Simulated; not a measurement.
# CH₁₂N₂Si: geometry relaxation (part 4 of 5)

CH₁₂N₂Si; RKS PBE0-D4/def2-TZVP. The geometry is a transition state displaced along its imaginary mode. The reaction was set up to form Si1–N7, H6–N9 and C2–H8 and to break Si1–C2, H6–N7 and H8–N9 (atoms counted from 1 in the order of the input); sticks are drawn by distance alone.

Geometry of the input (Å):
```
Si -0.5113  0.1615  -0.9927
C  1.3287  -0.4864  -0.9573
H  -0.9544  0.2873  -2.4288
H  0.0159  1.6326  -0.8342
H  -1.0210  -1.3089  -0.7720
H  -0.5526  0.2234  1.4341
N  -1.7282  0.6196  0.3546
H  0.8462  -0.2829  0.8397
N  0.5232  -0.1553  1.6514
H  1.5765  -1.5190  -0.6410
H  1.3400  -0.5112  -2.0457
H  2.1744  0.1715  -0.6742
H  -2.5713  0.0416  0.3770
H  -2.0222  1.5992  0.3457
H  0.5010  -1.0210  2.1846
H  1.0549  0.5483  2.1588
```

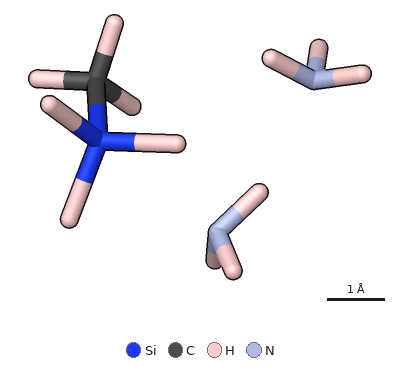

Fig. 1: The geometry at step 69 of the log (stick view, seen at a tilt).

## Trajectory as extended XYZ, continued
```
16
Properties=species:S:1:pos:R:3:forces:R:3 step=55 energy=-12084.36753
Si   -0.3682    0.4054   -2.2015    0.0051  -0.0180   0.0083
C     0.9285   -0.6488   -1.3540    0.0072   0.0086   0.0089
H     0.0914    0.6568   -3.6042   -0.0086  -0.0023   0.0163
H    -0.5194    1.7405   -1.5656   -0.0004  -0.0108  -0.0049
H    -1.6853   -0.2756   -2.2972    0.0226   0.0159  -0.0022
H    -0.9240    0.1375    1.4683   -0.0159  -0.0006  -0.0059
N    -1.6226    0.1630    0.7256   -0.0012  -0.0014   0.0076
H     1.6246    0.1699    1.8300   -0.0363  -0.0138   0.0448
N     0.9671   -0.0090    2.5818    0.0527  -0.0318  -0.0165
H     0.6077   -0.8792   -0.3373    0.0043   0.0078  -0.0293
H     1.0776   -1.5847   -1.8986    0.0029   0.0170   0.0059
H     1.8877   -0.1232   -1.3208   -0.0305  -0.0214  -0.0044
H    -2.3084   -0.5565    0.9197    0.0099   0.0109  -0.0007
H    -2.1027    1.0528    0.7817    0.0032  -0.0091   0.0025
H     1.1940   -0.9205    2.9636   -0.0120   0.0459  -0.0266
H     1.1518    0.6718    3.3086   -0.0030   0.0032  -0.0036
16
Properties=species:S:1:pos:R:3:forces:R:3 step=57 energy=-12084.36802
Si   -0.3345    0.4389   -2.1549    0.0231  -0.0496   0.0293
C     0.9091   -0.7141   -1.3493   -0.0157   0.0129   0.0064
H     0.1543    0.7470   -3.5362    0.0003  -0.0023   0.0189
H    -0.4413    1.7460   -1.4513    0.0008  -0.0379  -0.0090
H    -1.6757   -0.1833   -2.3059    0.0320   0.0232   0.0028
H    -0.9433    0.1226    1.4620   -0.0084  -0.0058  -0.0017
N    -1.6485    0.1092    0.7253   -0.0074  -0.0243   0.0205
H     1.5854    0.2494    1.7585   -0.0307  -0.0118   0.0421
N     0.9691    0.0536    2.5403    0.0483  -0.0125  -0.0265
H     0.5576   -1.0021   -0.3562    0.0142   0.0225  -0.0723
H     1.0407   -1.6173   -1.9539    0.0019   0.0693   0.0418
H     1.8841   -0.2233   -1.2590   -0.0568  -0.0432  -0.0194
H    -2.3185   -0.6165    0.9519    0.0235   0.0253  -0.0118
H    -2.1452    0.9906    0.7587   -0.0095   0.0056  -0.0008
H     1.2445   -0.8465    2.9161   -0.0117   0.0297  -0.0154
H     1.1620    0.7459    3.2540   -0.0038  -0.0012  -0.0051
16
Properties=species:S:1:pos:R:3:forces:R:3 step=58 energy=-12084.36832
Si   -0.3364    0.4344   -2.1591    0.0294  -0.0114   0.0402
C     0.9088   -0.7127   -1.3507   -0.0157   0.0000   0.0010
H     0.1560    0.7458   -3.5382   -0.0048  -0.0056   0.0133
H    -0.4491    1.7386   -1.4524    0.0018  -0.0253  -0.0176
H    -1.6757   -0.1898   -2.3129    0.0230   0.0104   0.0020
H    -0.9475    0.1222    1.4733   -0.0003   0.0018  -0.0186
N    -1.6448    0.1199    0.7288   -0.0198  -0.0356   0.0256
H     1.5955    0.2459    1.7632   -0.0364  -0.0109   0.0392
N     0.9712    0.0539    2.5395    0.0461  -0.0169  -0.0168
H     0.5572   -0.9987   -0.3575    0.0138   0.0198  -0.0539
H     1.0429   -1.6165   -1.9526    0.0037   0.0477   0.0311
H     1.8827   -0.2203   -1.2617   -0.0492  -0.0320  -0.0136
H    -2.3116   -0.6158    0.9319    0.0220   0.0315  -0.0091
H    -2.1488    0.9968    0.7758   -0.0035  -0.0027  -0.0025
H     1.2373   -0.8481    2.9175   -0.0079   0.0296  -0.0150
H     1.1621    0.7446    3.2552   -0.0021  -0.0006  -0.0054
16
Properties=species:S:1:pos:R:3:forces:R:3 step=60 energy=-12084.36948
Si   -0.3136    0.4548   -2.1372    0.0005  -0.0117   0.0082
C     0.8929   -0.7425   -1.3507    0.0134  -0.0058   0.0092
H     0.1981    0.7941   -3.5020    0.0012  -0.0013   0.0057
H    -0.4025    1.7396   -1.3949   -0.0015  -0.0060  -0.0007
H    -1.6647   -0.1328   -2.3203    0.0070   0.0082   0.0001
H    -0.9559    0.1114    1.4692   -0.0056  -0.0037  -0.0041
N    -1.6606    0.0828    0.7326    0.0089   0.0170  -0.0034
H     1.5743    0.2790    1.7261    0.0044  -0.0017  -0.0063
N     0.9740    0.0860    2.5190   -0.0061   0.0085   0.0076
H     0.5271   -1.0450   -0.3690   -0.0044   0.0097  -0.0128
H     1.0114   -1.6333   -1.9724   -0.0042   0.0079  -0.0011
H     1.8780   -0.2802   -1.2421   -0.0103  -0.0026  -0.0060
H    -2.3163   -0.6548    0.9576   -0.0058  -0.0058   0.0052
H    -2.1740    0.9550    0.7613    0.0013  -0.0089   0.0022
H     1.2650   -0.8049    2.9027    0.0024  -0.0002  -0.0008
H     1.1666    0.7910    3.2201   -0.0013  -0.0035  -0.0030
16
Properties=species:S:1:pos:R:3:forces:R:3 step=62 energy=-12084.37022
Si   -0.2874    0.4756   -2.1050   -0.0068  -0.0052   0.0141
C     0.8786   -0.7818   -1.3491    0.0222  -0.0049   0.0035
H     0.2496    0.8521   -3.4512   -0.0031  -0.0072   0.0214
H    -0.3504    1.7354   -1.3151   -0.0004  -0.0294  -0.0164
H    -1.6528   -0.0679   -2.3249    0.0317   0.0164   0.0054
H    -0.9683    0.0979    1.4655   -0.0222  -0.0043  -0.0119
N    -1.6790    0.0494    0.7352    0.0102   0.0242   0.0022
H     1.5467    0.3202    1.6738   -0.0055  -0.0150   0.0160
N     0.9742    0.1255    2.4873    0.0124   0.0080   0.0117
H     0.4966   -1.1077   -0.3808   -0.0032   0.0155  -0.0227
H     0.9773   -1.6551   -1.9998   -0.0022   0.0313   0.0133
H     1.8762   -0.3511   -1.2168   -0.0377  -0.0169  -0.0143
H    -2.3184   -0.6992    0.9711    0.0004   0.0022   0.0062
H    -2.2093    0.9121    0.7610    0.0115  -0.0251   0.0039
H     1.2969   -0.7522    2.8778   -0.0017   0.0270  -0.0190
H     1.1694    0.8471    3.1711   -0.0055  -0.0166  -0.0135
16
Properties=species:S:1:pos:R:3:forces:R:3 step=63 energy=-12084.37042
Si   -0.2622    0.4972   -2.0760   -0.0112  -0.0209   0.0164
C     0.8621   -0.8159   -1.3471    0.0466   0.0111  -0.0115
H     0.2984    0.9056   -3.4044   -0.0060  -0.0181   0.0439
H    -0.2999    1.7337   -1.2448   -0.0061  -0.0587  -0.0291
H    -1.6402   -0.0038   -2.3296    0.0646   0.0323   0.0189
H    -0.9808    0.0842    1.4655   -0.0460  -0.0091  -0.0315
N    -1.6942    0.0115    0.7389    0.0199   0.0505   0.0118
H     1.5245    0.3552    1.6269   -0.0156  -0.0330   0.0412
N     0.9759    0.1619    2.4578    0.0339   0.0144   0.0293
H     0.4650   -1.1590   -0.3908   -0.0104   0.0264  -0.0270
H     0.9407   -1.6742   -2.0210   -0.0019   0.0521   0.0195
H     1.8721   -0.4185   -1.1957   -0.0731  -0.0289  -0.0251
H    -2.3210   -0.7431    0.9891    0.0021   0.0066   0.0095
H    -2.2376    0.8668    0.7498    0.0240  -0.0481   0.0103
H     1.3258   -0.7022    2.8575   -0.0095   0.0646  -0.0459
H     1.1711    0.9008    3.1239   -0.0115  -0.0411  -0.0307
16
Properties=species:S:1:pos:R:3:forces:R:3 step=65 energy=-12084.37181
Si   -0.2266    0.5188   -2.0240   -0.0359  -0.0032  -0.0285
C     0.8473   -0.8543   -1.3451    0.0250   0.0123   0.0069
H     0.3639    0.9613   -3.3248    0.0056   0.0132  -0.0041
H    -0.2389    1.7147   -1.1413    0.0090   0.0070   0.0104
H    -1.6140    0.0767   -2.3088    0.0065   0.0024  -0.0086
H    -0.9803    0.0578    1.4258   -0.0816   0.0042   0.0058
N    -1.7225   -0.0290    0.7301    0.0458  -0.0177   0.0148
H     1.4831    0.3835    1.5585    0.0094  -0.0144   0.0199
N     0.9691    0.2095    2.4146    0.0124   0.0322  -0.0006
H     0.4355   -1.2097   -0.4015   -0.0054  -0.0261   0.0290
H     0.8922   -1.6899   -2.0464   -0.0089  -0.0127  -0.0130
H     1.8701   -0.5025   -1.1859    0.0002   0.0027   0.0040
H    -2.3262   -0.7930    1.0098    0.0255   0.0248  -0.0007
H    -2.2787    0.8164    0.7626    0.0097  -0.0076   0.0084
H     1.3501   -0.6331    2.8280    0.0024   0.0076  -0.0187
H     1.1758    0.9729    3.0484   -0.0199  -0.0247  -0.0249
16
Properties=species:S:1:pos:R:3:forces:R:3 step=67 energy=-12084.37363 accepted=F
Si   -0.1184    0.5822   -1.8851    0.0251  -0.0585   0.0350
C     0.7924   -0.9747   -1.3406    0.0199   0.0681  -0.1322
H     0.5700    1.1439   -3.0959   -0.0255  -0.0648   0.0918
H    -0.0551    1.6562   -0.8448   -0.0243  -0.1117  -0.0931
H    -1.5308    0.3174   -2.2839    0.1298   0.0325   0.0628
H    -1.0447    0.0153    1.4456   -0.0549  -0.0084  -0.0413
N    -1.7734   -0.1526    0.7500   -0.0329   0.0408   0.0487
H     1.3845    0.4958    1.3562   -0.0487  -0.0495   0.1315
N     0.9592    0.3433    2.2671    0.1743   0.0101   0.0707
H     0.3239   -1.3836   -0.4435    0.0118   0.0364  -0.0415
H     0.7543   -1.7352   -2.1316    0.0286   0.1344   0.1227
H     1.8488   -0.7562   -1.1344   -0.1615  -0.0437  -0.0436
H    -2.3243   -0.9447    1.0610    0.0285   0.0369  -0.0123
H    -2.3904    0.6527    0.7471    0.0610  -0.0690   0.0087
H     1.4523   -0.4302    2.7078   -0.0913   0.1531  -0.1301
H     1.1516    1.1705    2.8249   -0.0399  -0.1070  -0.0778
16
Properties=species:S:1:pos:R:3:forces:R:3 step=69 energy=-12084.37946
Si   -0.1166    0.5744   -1.8843    0.0118  -0.0079  -0.0037
C     0.7942   -0.9707   -1.3437   -0.0091  -0.0030   0.0006
H     0.5747    1.1248   -3.0928   -0.0095  -0.0085   0.0249
H    -0.0580    1.6457   -0.8499   -0.0077  -0.0273  -0.0219
H    -1.5245    0.3095   -2.2758    0.0276   0.0118   0.0184
H    -1.0537    0.0132    1.4556    0.0065  -0.0019   0.0028
N    -1.7770   -0.1488    0.7558   -0.0115   0.0217  -0.0050
H     1.3657    0.5261    1.3563   -0.0221  -0.0188   0.0421
N     0.9601    0.3445    2.2683    0.0530  -0.0149  -0.0077
H     0.3225   -1.3870   -0.4524    0.0058   0.0175  -0.0202
H     0.7698   -1.7246   -2.1354    0.0129   0.0275   0.0187
H     1.8436   -0.7476   -1.1285   -0.0308  -0.0147  -0.0125
H    -2.3380   -0.9335    1.0632   -0.0014  -0.0048   0.0021
H    -2.3836    0.6624    0.7469    0.0126  -0.0173   0.0015
H     1.4626   -0.4397    2.6695   -0.0279   0.0404  -0.0390
H     1.1581    1.1515    2.8474   -0.0103   0.0000  -0.0009
16
Properties=species:S:1:pos:R:3:forces:R:3 step=70 energy=-12084.37915 accepted=F
Si   -0.0718    0.5901   -1.8308    0.0024  -0.0410   0.0186
C     0.7720   -1.0150   -1.3448    0.0112   0.0074  -0.0093
H     0.6576    1.1757   -3.0017   -0.0190  -0.0342   0.0505
H     0.0093    1.6107   -0.7434   -0.0124  -0.0559  -0.0584
H    -1.4852    0.3976   -2.2547    0.0787   0.0172   0.0397
H    -1.0702   -0.0080    1.4597   -0.0187  -0.0108  -0.0147
N    -1.7939   -0.1902    0.7642   -0.0100   0.0121   0.0212
H     1.2906    0.6044    1.2800   -0.0737  -0.0649   0.2318
N     0.9509    0.3981    2.2187    0.2015  -0.0985  -0.1150
H     0.2721   -1.4552   -0.4789    0.0150   0.0595  -0.0607
H     0.7300   -1.7327   -2.1712    0.0294   0.0709   0.0614
H     1.8274   -0.8421   -1.1024   -0.1022  -0.0280  -0.0444
H    -2.3395   -0.9827    1.0815    0.0161   0.0255  -0.0059
H    -2.4148    0.6103    0.7508    0.0167  -0.0291   0.0034
H     1.5123   -0.3698    2.5820   -0.1253   0.1777  -0.1122
H     1.1530    1.2091    2.7911   -0.0095  -0.0079  -0.0061
16
Properties=species:S:1:pos:R:3:forces:R:3 step=72 energy=-12084.38191
Si   -0.0749    0.5854   -1.8425    0.0096  -0.0390   0.0025
C     0.7726   -1.0124   -1.3517   -0.0009   0.0167  -0.0062
H     0.6463    1.1584   -3.0215   -0.0049  -0.0062   0.0163
H     0.0112    1.6128   -0.7664   -0.0039  -0.0188  -0.0140
H    -1.4891    0.3893   -2.2509    0.0285   0.0089   0.0146
H    -1.0595   -0.0021    1.4557   -0.0077  -0.0129   0.0104
N    -1.7872   -0.1846    0.7653    0.0041   0.0146  -0.0037
H     1.2849    0.6212    1.3040   -0.0233  -0.0184   0.0696
N     0.9471    0.3935    2.2340    0.0776  -0.0366  -0.0449
H     0.2704   -1.4475   -0.4864    0.0059   0.0181  -0.0243
H     0.7375   -1.7310   -2.1752    0.0071   0.0264   0.0252
H     1.8252   -0.8362   -1.1089   -0.0405  -0.0110  -0.0146
H    -2.3307   -0.9760    1.0869    0.0026  -0.0004   0.0025
H    -2.4078    0.6155    0.7557    0.0004  -0.0063  -0.0018
H     1.5101   -0.3780    2.5767   -0.0498   0.0623  -0.0373
H     1.1434    1.1918    2.8253   -0.0047   0.0024   0.0055
16
Properties=species:S:1:pos:R:3:forces:R:3 step=74 energy=-12084.38306
Si   -0.0607    0.5859   -1.8328    0.0002  -0.0256   0.0078
C     0.7648   -1.0262   -1.3572   -0.0001   0.0162  -0.0056
H     0.6691    1.1645   -3.0028   -0.0014  -0.0022   0.0054
H     0.0329    1.5992   -0.7449    0.0045  -0.0064  -0.0037
H    -1.4769    0.4135   -2.2414    0.0151   0.0024   0.0010
H    -1.0618   -0.0208    1.4609   -0.0185   0.0067   0.0011
N    -1.7897   -0.1968    0.7686    0.0108  -0.0102   0.0084
H     1.2625    0.6698    1.2965   -0.0193  -0.0090   0.0519
N     0.9440    0.4186    2.2268    0.0585  -0.0198  -0.0305
H     0.2510   -1.4644   -0.5008    0.0029   0.0081  -0.0129
H     0.7272   -1.7338   -2.1894    0.0030   0.0112   0.0129
H     1.8171   -0.8656   -1.1052   -0.0237  -0.0068  -0.0072
H    -2.3341   -0.9904    1.0839    0.0041   0.0067  -0.0027
H    -2.4097    0.6037    0.7651    0.0049  -0.0031   0.0020
H     1.5147   -0.3596    2.5384   -0.0322   0.0457  -0.0212
H     1.1494    1.2026    2.8344   -0.0089  -0.0138  -0.0066
16
Properties=species:S:1:pos:R:3:forces:R:3 step=76 energy=-12084.38478
Si   -0.0292    0.5875   -1.8158    0.0039  -0.0167  -0.0095
C     0.7467   -1.0553   -1.3714    0.0053   0.0071   0.0001
H     0.7169    1.1739   -2.9705    0.0039   0.0012   0.0009
H     0.0891    1.5742   -0.7061   -0.0040  -0.0018   0.0023
H    -1.4486    0.4644   -2.2301    0.0035   0.0031   0.0077
H    -1.0705   -0.0271    1.4785   -0.0270  -0.0148  -0.0194
N    -1.7899   -0.2257    0.7827    0.0093   0.0126   0.0236
H     1.1974    0.7893    1.2919   -0.0247  -0.0297   0.1057
N     0.9368    0.4556    2.2157    0.0833  -0.0092  -0.0533
H     0.2091   -1.4973   -0.5322    0.0001   0.0031  -0.0021
H     0.7015   -1.7418   -2.2202   -0.0013   0.0026   0.0012
H     1.7988   -0.9295   -1.1016   -0.0115  -0.0023  -0.0022
H    -2.3298   -1.0178    1.1097    0.0119   0.0089  -0.0017
H    -2.4184    0.5681    0.7573    0.0086  -0.0094   0.0004
H     1.5529   -0.3194    2.4395   -0.0623   0.0893  -0.0213
H     1.1372    1.2010    2.8727    0.0009  -0.0440  -0.0323
16
Properties=species:S:1:pos:R:3:forces:R:3 step=77 energy=-12084.38528
Si   -0.0240    0.5851   -1.8163   -0.0035  -0.0043   0.0109
C     0.7431   -1.0623   -1.3750    0.0054   0.0017  -0.0039
H     0.7264    1.1733   -2.9673    0.0008  -0.0023  -0.0002
H     0.0954    1.5669   -0.7020    0.0020   0.0001  -0.0038
H    -1.4445    0.4705   -2.2295    0.0057   0.0005  -0.0005
H    -1.0698   -0.0348    1.4846   -0.0060   0.0032  -0.0079
N    -1.7865   -0.2266    0.7850   -0.0009  -0.0107   0.0092
H     1.1843    0.8302    1.3000   -0.0242  -0.0321   0.0961
N     0.9330    0.4689    2.2158    0.0821  -0.0166  -0.0460
H     0.2011   -1.5037   -0.5382    0.0015   0.0049  -0.0036
H     0.6963   -1.7461   -2.2258    0.0002   0.0009   0.0023
H     1.7951   -0.9423   -1.1022   -0.0112  -0.0020  -0.0020
H    -2.3255   -1.0233    1.1018    0.0044   0.0048  -0.0023
H    -2.4163    0.5660    0.7669    0.0025   0.0009   0.0002
H     1.5493   -0.3141    2.4089   -0.0585   0.0889  -0.0190
H     1.1424    1.1928    2.8934   -0.0004  -0.0378  -0.0295
16
Properties=species:S:1:pos:R:3:forces:R:3 step=79 energy=-12084.38612
Si   -0.0158    0.5821   -1.8173   -0.0006   0.0020  -0.0022
C     0.7396   -1.0706   -1.3791    0.0000  -0.0035   0.0003
H     0.7369    1.1656   -2.9692   -0.0003   0.0005   0.0011
H     0.1107    1.5636   -0.7036    0.0018  -0.0012   0.0011
H    -1.4374    0.4780   -2.2285   -0.0001   0.0000  -0.0005
H    -1.0724   -0.0341    1.4880    0.0098   0.0060   0.0055
N    -1.7863   -0.2330    0.7882   -0.0007  -0.0079  -0.0061
H     1.1594    0.9019    1.3242   -0.0076  -0.0139   0.0316
N     0.9292    0.4834    2.2192    0.0336   0.0153   0.0067
H     0.1952   -1.5079   -0.5419   -0.0009   0.0010   0.0004
H     0.6861   -1.7534   -2.2302   -0.0002   0.0005   0.0004
H     1.7923   -0.9587   -1.1075    0.0000  -0.0003   0.0006
H    -2.3224   -1.0299    1.1086   -0.0033  -0.0005  -0.0005
H    -2.4188    0.5572    0.7637   -0.0035   0.0021   0.0001
H     1.5503   -0.3069    2.3488   -0.0201   0.0304  -0.0084
H     1.1533    1.1630    2.9369   -0.0079  -0.0306  -0.0302
16
Properties=species:S:1:pos:R:3:forces:R:3 step=81 energy=-12084.38649
Si   -0.0074    0.5791   -1.8153    0.0012   0.0027  -0.0024
C     0.7354   -1.0804   -1.3818   -0.0008  -0.0005  -0.0009
H     0.7493    1.1624   -2.9646    0.0004  -0.0003   0.0004
H     0.1252    1.5560   -0.6982   -0.0006  -0.0010   0.0004
H    -1.4298    0.4869   -2.2270   -0.0001  -0.0003   0.0007
H    -1.0717   -0.0301    1.4874   -0.0062  -0.0003  -0.0041
N    -1.7858   -0.2396    0.7902    0.0080   0.0027   0.0034
H     1.1349    0.9733    1.3463   -0.0041  -0.0196   0.0331
N     0.9247    0.4995    2.2185    0.0304   0.0117   0.0005
H     0.1862   -1.5152   -0.5465   -0.0014  -0.0010   0.0014
H     0.6775   -1.7604   -2.2349   -0.0001   0.0001   0.0003
H     1.7885   -0.9771   -1.1085    0.0004   0.0003   0.0006
H    -2.3170   -1.0366    1.1186   -0.0012   0.0019   0.0004
H    -2.4229    0.5469    0.7595    0.0015  -0.0045   0.0010
H     1.5483   -0.2968    2.2839   -0.0198   0.0311  -0.0072
H     1.1644    1.1322    2.9726   -0.0074  -0.0231  -0.0273
16
Properties=species:S:1:pos:R:3:forces:R:3 step=83 energy=-12084.38648 accepted=F
Si   -0.0015    0.5780   -1.8149   -0.0035  -0.0110  -0.0048
C     0.7308   -1.0859   -1.3798    0.0050   0.0043   0.0023
H     0.7609    1.1595   -2.9612    0.0005   0.0008   0.0026
H     0.1302    1.5529   -0.6960    0.0006   0.0008   0.0014
H    -1.4234    0.4920   -2.2300    0.0013   0.0019  -0.0002
H    -1.0659   -0.0285    1.4791   -0.0125  -0.0041   0.0122
N    -1.7846   -0.2471    0.7897   -0.0006   0.0013  -0.0021
H     1.1073    1.0264    1.3676    0.0073   0.0043  -0.0035
N     0.9222    0.5084    2.2190   -0.0032  -0.0048  -0.0082
H     0.1742   -1.5185   -0.5480    0.0003   0.0013  -0.0037
H     0.6745   -1.7647   -2.2340   -0.0005   0.0014   0.0004
H     1.7828   -0.9879   -1.1000   -0.0024  -0.0011  -0.0009
H    -2.3147   -1.0387    1.1330    0.0073   0.0018   0.0000
H    -2.4218    0.5390    0.7527    0.0022   0.0018   0.0000
H     1.5494   -0.2866    2.2253   -0.0008   0.0014   0.0015
H     1.1794    1.1019    2.9977   -0.0009   0.0000   0.0030
```

The PBE0-D4/def2-TZVP run behind this (16 atoms in its input) took 2.1 min of wall time on 8 threads of Arm Neoverse V2. Command: `dft run in.yaml --threads 8 --pin off --events-out ev --progress --plain --max-ram 19148MiB`. The host was shared, so the time is rough. The program was a development build.
